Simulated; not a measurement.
**Geometry relaxation, with input and output: C3H4AlF (charge +1)**

- system: C3H4AlF, charge +1, multiplicity 2
- method: HF/STO-3G, UHF

The geometry was optimised with HF/STO-3G.

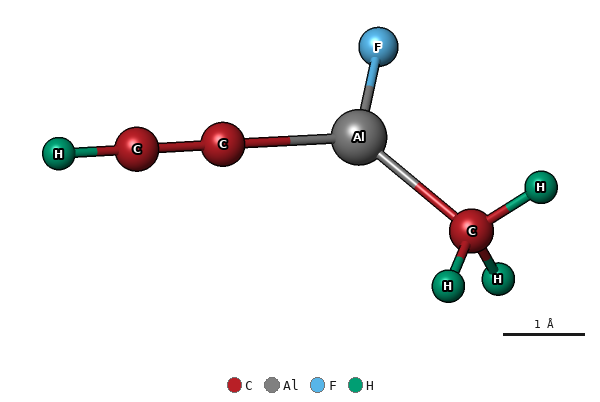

Fig. 1: The structure as given in the input (ball-and-stick view, seen at a tilt). Sticks mark near contacts. Bond lengths as drawn: Al–C 1.86 to 1.89 Å, Al–F 1.60 Å, C–C 1.18 Å and C–H 1.07 to 1.08 Å.

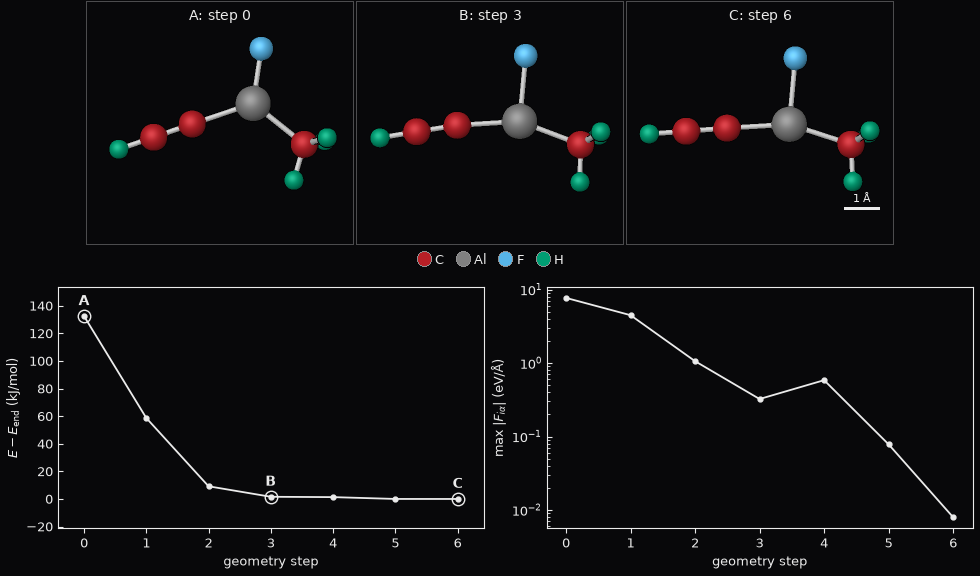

Fig. 2: Frames of the relaxation (ball-and-stick view, seen at a tilt) above the curves, on which the letters mark them (the first geometry is step 0 here and step 1 in the log).

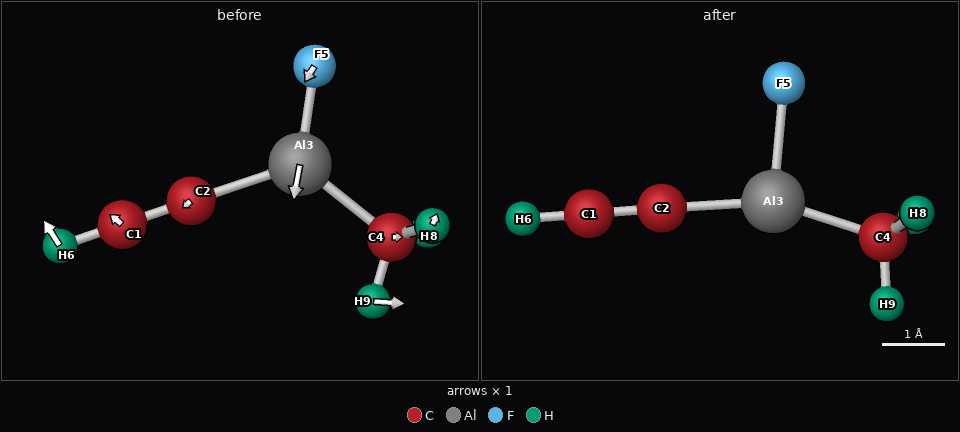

Fig. 3: Before (left) and after (right) the relaxation, at one scale (ball-and-stick view, seen at a tilt). The white arrows give the displacements, at true length. The atom that moves furthest after the best rigid fit is Al3 (0.61 Å). Largest moves by element: Al 0.61 Å, H 0.55 Å, F 0.32 Å, C 0.28 Å. Distances before and after: Al3–F5 1.604 → 1.921 Å, C2–Al3 1.857 → 1.804 Å, Al3–C4 1.887 → 1.869 Å, C1–H6 1.065 → 1.075 Å. Among the angles that change: C2–Al3–C4 122.8° → 158.5°, C2–Al3–F5 117.0° → 98.7°, C4–Al3–F5 120.2° → 102.8°. Over 6 geometry steps the energy falls by 132.5 kJ/mol. The largest force component goes from 7.7 to 0.008 eV/Å. (Atoms are counted from 1 in the order of the input.)

The input that produced these results follows, with the program's output.

### Input
```yaml
crystal:
  periodic: [false, false, false]
  atoms:
    - {symbol: C, position_ang: [0.207005, 2.691207, 0.335802]}
    - {symbol: C, position_ang: [0.288833, 1.580320, -0.043247]}
    - {symbol: Al, position_ang: [0.411283, -0.176789, -0.632036]}
    - {symbol: C, position_ang: [-0.422757, -1.614327, 0.261270]}
    - {symbol: F, position_ang: [1.270088, -0.442458, -1.960195]}
    - {symbol: H, position_ang: [0.133119, 3.697185, 0.678730]}
    - {symbol: H, position_ang: [-1.151262, -2.107580, -0.370192]}
    - {symbol: H, position_ang: [0.292880, -2.372109, 0.554949]}
    - {symbol: H, position_ang: [-0.940589, -1.301649, 1.158017]}
basis:
  gaussian:
    orbitals: STO-3G
total_charge: 1
magnetization:
  spin_polarized: true
  initial_magnetization: 1
hamiltonian:
  xc: hf
relax: {}
```

Launch command:
```bash
dft run job.yaml --threads 1 --pin off --max-ram 3480MiB --events-out events.jsonl --progress --plain --runs-dir runs
```

### The program's output
```
The last accepted step is kept in runs//last_step.txt (removed where the run ends without a failure and the disk answers)
Functional definition: HF
  name "HF"
  exchange = exact_x
  correlation = 0
461 factors; integrals over basis functions are off by at most 1.2e-5 eV
mean field evaluation 1: about -12277.2361 eV, gradient 1.9e1 eV
mean field evaluation 2: about -12277.2536 eV, gradient 1.9e1 eV
mean field evaluation 4: about -12280.7302 eV, gradient 2.2e0 eV
mean field evaluation 8: about -12281.1106 eV, gradient 6.3e-1 eV
mean field evaluation 16: about -12281.1499 eV, gradient 2.6e-5 eV
mean field evaluation 32: about -12281.0372 eV, gradient 1.1e-1 eV
mean field evaluation 64: about -12281.1432 eV, gradient 2.2e-1 eV
mean field evaluation 96: about -12281.2306 eV, gradient 4.9e-4 eV
mean field evaluation 128: about -12280.0581 eV, gradient 1.5e0 eV
mean field evaluation 160: about -12280.8681 eV, gradient 4.8e-1 eV
mean field evaluation 192: about -12281.2275 eV, gradient 1.0e-1 eV
mean field evaluation 224: about -12280.7521 eV, gradient 1.3e0 eV
mean field evaluation 256: about -12280.0695 eV, gradient 2.3e0 eV
mean field evaluation 288: about -12281.1500 eV, gradient 1.3e-3 eV
mean field -12281.23055076 eV, -451.3268982235 hartree, gradient 1.4e-6 eV, S^2 0.773076; 6 other end points of the search recorded, 0 dependent functions left out
the calculation of the forces begins
reference -12281.23055076 eV, -451.3268982235 hartree; 22, 21 occupied and 11, 12 virtual orbitals, 461 factors
relax step   1: F+E_penalty+E_count = -12281.23055076 eV  Δ(F+E_penalty+E_count) = +0.000e0 eV  max|allowed force component| = 7.713e0 eV/Å  Δτ_max = 0.0000 Å  (518 SCF iters, accepted)
these checks for a lower state are left out or cut short: starts, cluster_reference, orbital_swaps, neighbouring_geometries, increment
461 factors; integrals over basis functions are off by at most 1.2e-5 eV
mean field evaluation 320: about -12280.7328 eV, gradient 1.1e-1 eV
mean field -12281.99555734 eV, -451.3550116966 hartree, gradient 3.8e-6 eV, S^2 0.765387; 1 other end points of the search recorded, 0 dependent functions left out
the calculation of the forces begins
reference -12281.99555734 eV, -451.3550116966 hartree; 22, 21 occupied and 11, 12 virtual orbitals, 461 factors
relax step   2: F+E_penalty+E_count = -12281.99555734 eV  Δ(F+E_penalty+E_count) = -7.650e-1 eV  max|allowed force component| = 4.486e0 eV/Å  Δτ_max = 0.1837 Å  (131 SCF iters, accepted)
these checks for a lower state are left out or cut short: starts, cluster_reference, orbital_swaps, neighbouring_geometries, increment
461 factors; integrals over basis functions are off by at most 1.2e-5 eV
mean field -12282.50833233 eV, -451.3738558298 hartree, gradient 8.4e-7 eV, S^2 0.753059; 1 other end points of the search recorded, 0 dependent functions left out
the calculation of the forces begins
reference -12282.50833233 eV, -451.3738558298 hartree; 22, 21 occupied and 11, 12 virtual orbitals, 461 factors
relax step   3: F+E_penalty+E_count = -12282.50833233 eV  Δ(F+E_penalty+E_count) = -5.128e-1 eV  max|allowed force component| = 1.061e0 eV/Å  Δτ_max = 0.1956 Å  (133 SCF iters, accepted)
these checks for a lower state are left out or cut short: starts, cluster_reference, orbital_swaps, neighbouring_geometries, increment
461 factors; integrals over basis functions are off by at most 1.3e-5 eV
mean field evaluation 352: about -12282.5872 eV, gradient 1.0e-5 eV
mean field -12282.58715356 eV, -451.3767524567 hartree, gradient 6.4e-7 eV, S^2 0.753237; 0 other end points of the search recorded, 0 dependent functions left out
the calculation of the forces begins
reference -12282.58715356 eV, -451.3767524567 hartree; 22, 21 occupied and 11, 12 virtual orbitals, 461 factors
relax step   4: F+E_penalty+E_count = -12282.58715356 eV  Δ(F+E_penalty+E_count) = -7.882e-2 eV  max|allowed force component| = 3.240e-1 eV/Å  Δτ_max = 0.1812 Å  (113 SCF iters, accepted)
these checks for a lower state are left out or cut short: starts, cluster_reference, orbital_swaps, neighbouring_geometries, increment
461 factors; integrals over basis functions are off by at most 1.3e-5 eV
mean field -12282.58970905 eV, -451.3768463694 hartree, gradient 6.2e-6 eV, S^2 0.751507; 0 other end points of the search recorded, 0 dependent functions left out
the calculation of the forces begins
reference -12282.58970905 eV, -451.3768463694 hartree; 22, 21 occupied and 11, 12 virtual orbitals, 461 factors
relax step   5: F+E_penalty+E_count = -12282.58970905 eV  Δ(F+E_penalty+E_count) = -2.555e-3 eV  max|allowed force component| = 5.849e-1 eV/Å  Δτ_max = 0.0760 Å  (69 SCF iters, accepted)
these checks for a lower state are left out or cut short: starts, cluster_reference, orbital_swaps, neighbouring_geometries, increment
461 factors; integrals over basis functions are off by at most 1.4e-5 eV
mean field -12282.60338930 eV, -451.3773491093 hartree, gradient 1.2e-6 eV, S^2 0.751679; 0 other end points of the search recorded, 0 dependent functions left out
the calculation of the forces begins
reference -12282.60338930 eV, -451.3773491093 hartree; 22, 21 occupied and 11, 12 virtual orbitals, 461 factors
relax step   6: F+E_penalty+E_count = -12282.60338930 eV  Δ(F+E_penalty+E_count) = -1.368e-2 eV  max|allowed force component| = 7.822e-2 eV/Å  Δτ_max = 0.0504 Å  (97 SCF iters, accepted)
these checks for a lower state are left out or cut short: starts, cluster_reference, orbital_swaps, neighbouring_geometries, increment
461 factors; integrals over basis functions are off by at most 1.4e-5 eV
mean field evaluation 384: about -12282.5986 eV, gradient 8.5e-4 eV
mean field -12282.60360970 eV, -451.3773572086 hartree, gradient 7.3e-7 eV, S^2 0.751634; 0 other end points of the search recorded, 0 dependent functions left out
the calculation of the forces begins
reference -12282.60360970 eV, -451.3773572086 hartree; 22, 21 occupied and 11, 12 virtual orbitals, 461 factors
relax step   7: F+E_penalty+E_count = -12282.60360970 eV  Δ(F+E_penalty+E_count) = -2.204e-4 eV  max|allowed force component| = 7.958e-3 eV/Å  Δτ_max = 0.0100 Å  (99 SCF iters, accepted)
461 factors; integrals over basis functions are off by at most 1.4e-5 eV
mean field evaluation 416: about -12282.6040 eV, gradient 3.4e-1 eV
mean field evaluation 448: about -12282.3207 eV, gradient 1.9e0 eV
mean field evaluation 480: about -12282.4637 eV, gradient 1.2e0 eV
mean field evaluation 512: about -12281.4211 eV, gradient 2.0e-1 eV
mean field evaluation 544: about -12273.9511 eV, gradient 2.6e0 eV
mean field evaluation 576: about -12274.8372 eV, gradient 5.6e0 eV
mean field -12282.60360970 eV, -451.3773572086 hartree, gradient 9.9e-7 eV, S^2 0.751634; 5 other end points of the search recorded, 0 dependent functions left out
the calculation of the forces begins
reference -12282.60360970 eV, -451.3773572086 hartree; 22, 21 occupied and 11, 12 virtual orbitals, 461 factors
Total energy: -12282.60360970 eV, -451.3773572086 hartree
Atom 0 at     0.333925     2.899569     0.203473 Å, force    -0.000136    -0.002861    -0.000124 eV/Å
Atom 1 at     0.242874     1.731874     0.063865 Å, force     0.001662     0.005860     0.000567 eV/Å
Atom 2 at     0.088282    -0.055463    -0.128296 Å, force    -0.003583     0.007958     0.003645 eV/Å
Atom 3 at    -0.444675    -1.805808     0.251756 Å, force     0.001063    -0.002453    -0.002550 eV/Å
Atom 4 at     1.122049    -0.265004    -1.733772 Å, force     0.002218    -0.000571    -0.002700 eV/Å
Atom 5 at     0.418111     3.963696     0.328830 Å, force     0.000126    -0.002588    -0.000638 eV/Å
Atom 6 at    -1.042445    -2.218259    -0.552841 Å, force    -0.001430    -0.004015    -0.002589 eV/Å
Atom 7 at     0.410431    -2.456319     0.394699 Å, force     0.001794    -0.002413     0.000089 eV/Å
Atom 8 at    -1.039953    -1.840486     1.155384 Å, force    -0.001715     0.001084     0.004299 eV/Å
Dipole moment:     0.076685    -0.234578    -0.169154 e Å
```

### Trajectory as extended XYZ (Å, eV, eV/Å), 7 frames, from step=1 to step=7
```
9
Properties=species:S:1:pos:R:3:forces:R:3 step=1 energy=-12281.23055
C     0.2070    2.6912    0.3358   -0.0383   0.0093   0.0585
C     0.2888    1.5803   -0.0432    0.7372  -1.2430  -1.3752
Al    0.4113   -0.1768   -0.6320   -4.8372   2.4961   7.7133
C    -0.4228   -1.6143    0.2613    0.3925  -0.9128  -0.7945
F     1.2701   -0.4425   -1.9602    3.6711  -1.0906  -5.6671
H     0.1331    3.6972    0.6787   -0.0557   0.3464   0.1626
H    -1.1513   -2.1076   -0.3702   -0.0721  -0.0274  -0.0696
H     0.2929   -2.3721    0.5549    0.0694  -0.0679   0.0384
H    -0.9406   -1.3016    1.1580    0.1332   0.4899  -0.0663
9
Properties=species:S:1:pos:R:3:forces:R:3 step=2 energy=-12281.99556
C     0.2482    2.7777    0.2950   -0.0173  -0.3808  -0.0633
C     0.2924    1.6431   -0.0339    0.3261  -0.1561  -0.5162
Al    0.3166   -0.1307   -0.4816   -2.9183   0.7950   4.4858
C    -0.4259   -1.7149    0.2422    0.4118   0.2948  -0.5404
F     1.2248   -0.3805   -1.8783    2.2728  -0.5528  -3.4784
H     0.2038    3.8068    0.5998    0.0054  -0.0096  -0.0102
H    -1.1450   -2.1912   -0.4167    0.0402   0.0940   0.0431
H     0.3157   -2.4583    0.5173   -0.0258   0.1176  -0.0095
H    -0.9420   -1.3982    1.1392   -0.0949  -0.2021   0.0891
9
Properties=species:S:1:pos:R:3:forces:R:3 step=3 energy=-12282.50833
C     0.2840    2.8222    0.2527   -0.0261   0.1422   0.0713
C     0.2947    1.6774   -0.0296    0.1150   0.0285  -0.1633
Al    0.2211   -0.0977   -0.3340   -0.6934   0.1584   1.0608
C    -0.4371   -1.7442    0.2517   -0.2224  -0.0519   0.3642
F     1.2207   -0.3332   -1.8602    0.4877  -0.1147  -0.7449
H     0.2654    3.8642    0.5224    0.0363  -0.0805  -0.0721
H    -1.1146   -2.1966   -0.4649    0.0618   0.0098   0.0247
H     0.3529   -2.4574    0.4654   -0.0645   0.0493  -0.0387
H    -0.9985   -1.5810    1.1795    0.3056  -0.1411  -0.5021
9
Properties=species:S:1:pos:R:3:forces:R:3 step=4 energy=-12282.58715
C     0.3209    2.8880    0.2135   -0.0097  -0.3240  -0.0612
C     0.2858    1.7258   -0.0052   -0.0709   0.3182   0.1794
Al    0.1344   -0.0670   -0.1990   -0.1114  -0.0126   0.1591
C    -0.4477   -1.7941    0.2550   -0.1149   0.0140   0.2092
F     1.1762   -0.2789   -1.7813    0.0632  -0.0602  -0.1074
H     0.3472    3.9458    0.4208    0.0322  -0.1621  -0.0853
H    -1.0831   -2.2264   -0.5124    0.0425   0.1122   0.0306
H     0.3807   -2.4792    0.4117   -0.0258   0.1323  -0.0096
H    -1.0260   -1.7602    1.1799    0.1948  -0.0178  -0.3149
9
Properties=species:S:1:pos:R:3:forces:R:3 step=5 energy=-12282.58971
C     0.3178    2.8785    0.2196    0.0529   0.1985  -0.0311
C     0.2486    1.7166    0.0512    0.0327  -0.0930  -0.0648
Al    0.1193   -0.0562   -0.1699   -0.2495  -0.5416   0.2483
C    -0.4468   -1.7929    0.2593    0.3968   0.2858  -0.5849
F     1.1421   -0.2859   -1.7600    0.0771  -0.0026  -0.1145
H     0.3902    3.9351    0.3590   -0.0026   0.3214   0.0777
H    -1.0539   -2.2030   -0.5397   -0.0357  -0.0597   0.0641
H     0.4016   -2.4512    0.4033   -0.0368  -0.0546   0.0521
H    -1.0304   -1.7873    1.1603   -0.2347  -0.0542   0.3531
9
Properties=species:S:1:pos:R:3:forces:R:3 step=6 energy=-12282.60339
C     0.3348    2.8992    0.2016   -0.0247  -0.0231   0.0306
C     0.2461    1.7315    0.0592    0.0121   0.0782   0.0015
Al    0.0904   -0.0544   -0.1304   -0.0087  -0.0697   0.0007
C    -0.4445   -1.8047    0.2522    0.0142   0.0318  -0.0186
F     1.1230   -0.2710   -1.7353    0.0050   0.0023  -0.0063
H     0.4119    3.9629    0.3366    0.0148  -0.0068  -0.0226
H    -1.0436   -2.2161   -0.5519   -0.0042  -0.0079   0.0003
H     0.4095   -2.4568    0.3949    0.0004   0.0014   0.0013
H    -1.0391   -1.8367    1.1561   -0.0089  -0.0062   0.0133
9
Properties=species:S:1:pos:R:3:forces:R:3 step=7 energy=-12282.60361
C     0.3339    2.8996    0.2035   -0.0001  -0.0029  -0.0001
C     0.2429    1.7319    0.0639    0.0017   0.0059   0.0006
Al    0.0883   -0.0555   -0.1283   -0.0036   0.0080   0.0036
C    -0.4447   -1.8058    0.2518    0.0011  -0.0025  -0.0026
F     1.1220   -0.2650   -1.7338    0.0022  -0.0006  -0.0027
H     0.4181    3.9637    0.3288    0.0001  -0.0026  -0.0006
H    -1.0424   -2.2183   -0.5528   -0.0014  -0.0040  -0.0026
H     0.4104   -2.4563    0.3947    0.0018  -0.0024   0.0001
H    -1.0400   -1.8405    1.1554   -0.0017   0.0011   0.0043
```

### Key numbers

```json
{"quantity": "outcome", "value": "converged"}
{"quantity": "total energy", "value": "−451.377357 hartree"}
{"quantity": "basis functions", "value": "33"}
{"quantity": "largest force", "value": "0.009 eV/Å"}
{"quantity": "⟨S²⟩", "value": "0.752"}
{"quantity": "SCF solution under orbital rotations", "value": "stable"}
{"quantity": "hardware", "value": "1 thread of Arm Neoverse V1, 24 GiB of memory available, shared host"}
{"quantity": "wall time", "value": "11 s"}
{"quantity": "peak memory", "value": "0.1 GiB"}
```
